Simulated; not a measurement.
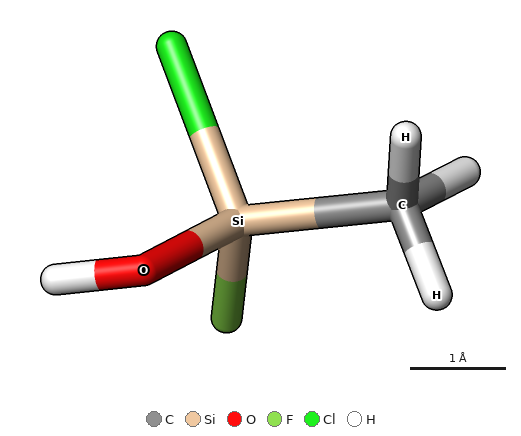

**Figure 1.** The input geometry (stick view, seen at a tilt).

CH4ClFOSi (charge +1): single-point calculation

System: CH4ClFOSi, charge +1, multiplicity 2.
Method: HF/STO-3G, UHF.

The geometry was optimised with HF/STO-3G.

Input file
```yaml
crystal:
  periodic: [false, false, false]
  atoms:
    - {symbol: C, position_ang: [-1.157450, -0.174535, 0.519561]}
    - {symbol: Si, position_ang: [0.558474, 0.194598, -0.047537]}
    - {symbol: O, position_ang: [1.024884, -0.901997, -1.190338]}
    - {symbol: F, position_ang: [1.621592, 0.188387, 1.147754]}
    - {symbol: Cl, position_ang: [0.644938, 2.120761, -0.862762]}
    - {symbol: H, position_ang: [-1.851621, -0.132724, -0.308916]}
    - {symbol: H, position_ang: [-1.483637, 0.535639, 1.267613]}
    - {symbol: H, position_ang: [-1.208203, -1.166305, 0.950336]}
    - {symbol: H, position_ang: [1.939723, -0.710324, -1.492912]}
basis:
  gaussian: {orbitals: STO-3G}
total_charge: 1
magnetization: {spin_polarized: true, initial_magnetization: 1}
hamiltonian: {xc: hf}
```

Run as:
```bash
dft run in.yaml --threads 1 --pin off --max-ram 3480MiB --events-out events.jsonl --progress --plain --runs-dir runs
```

What the program printed
```
Functional definition: HF
  name "HF"
  exchange = exact_x
  correlation = 0
460 factors; integrals over basis functions are off by at most 3.3e-5 eV
mean field evaluation 1: about -25887.0902 eV, gradient 2.6e1 eV
mean field evaluation 2: about -25887.1696 eV, gradient 2.6e1 eV
mean field evaluation 4: about -25892.9563 eV, gradient 2.0e0 eV
mean field evaluation 8: about -25893.2071 eV, gradient 1.1e0 eV
mean field evaluation 16: about -25893.8894 eV, gradient 1.9e-3 eV
mean field evaluation 32: about -25893.8759 eV, gradient 3.3e-2 eV
mean field evaluation 64: about -25893.8530 eV, gradient 2.8e-2 eV
mean field evaluation 96: about -25893.8874 eV, gradient 1.3e-1 eV
mean field evaluation 128: about -25893.9743 eV, gradient 2.1e0 eV
mean field evaluation 160: about -25893.6541 eV, gradient 2.7e0 eV
mean field evaluation 192: about -25893.8729 eV, gradient 4.6e-1 eV
mean field evaluation 224: about -25895.1004 eV, gradient 7.7e-1 eV
mean field evaluation 256: about -25894.1919 eV, gradient 1.6e-2 eV
mean field evaluation 288: about -25893.0170 eV, gradient 5.3e-1 eV
mean field -25895.23007754 eV, -951.6321529322 hartree, gradient 2.7e-6 eV, S^2 0.756335; 2 other end points of the search recorded, 0 dependent functions left out
reference -25895.23007754 eV, -951.6321529322 hartree; 29, 28 occupied and 8, 9 virtual orbitals, 460 factors
Total energy: -25895.23007754 eV, -951.6321529322 hartree
```

Results in brief

- outcome: converged
- total energy: −951.632153 hartree
- basis functions: 37
- ⟨S²⟩: 0.756
- SCF solution under orbital rotations: stable
- hardware: 1 thread of Intel Xeon @ 2.50GHz (Skylake/Cascade Lake), 16 GiB of memory available, shared host
- wall time: 5.4 s
- peak memory: 0.12 GiB
